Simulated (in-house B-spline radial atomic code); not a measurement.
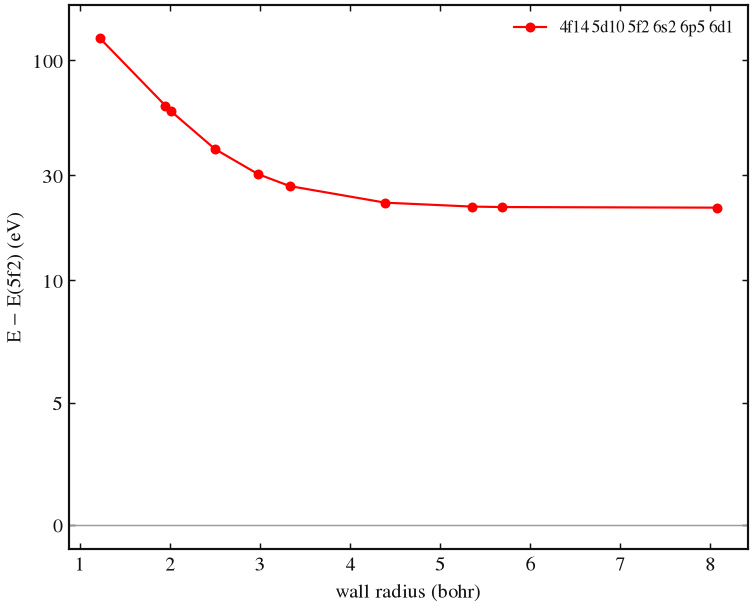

The Pa³⁺ ion in the configuration [Rn] 5f2 (high spin). It is put inside a hard spherical wall of varying radius. The calculation used an in-house B-spline radial code at this level: scalar-relativistic (spin-free one-electron X2C) Hartree-Fock, spin-polarised, average of configuration, Fermi nucleus, hard spherical wall, basis-set limit. The plot shows the energy of another filling against the starting one at the same radius, on a scale that is linear within ±10 eV and logarithmic beyond.

Question: Which of the fillings is lower at each radius?

Answer: Against 5f2: 4f14 5d10 5f2 6s2 6p5 6d1 lies 21.4 eV above it at 8.07 bohr and never crosses it, ending at 126.5 eV at 1.22 bohr. At the tightest wall the lowest of the fillings run is 5f2; others weren't tried.

Time and hardware: 20 timed runs behind this took 0.34 to 0.56 s of wall time each (median 0.46 s), on one thread (processor not recorded).
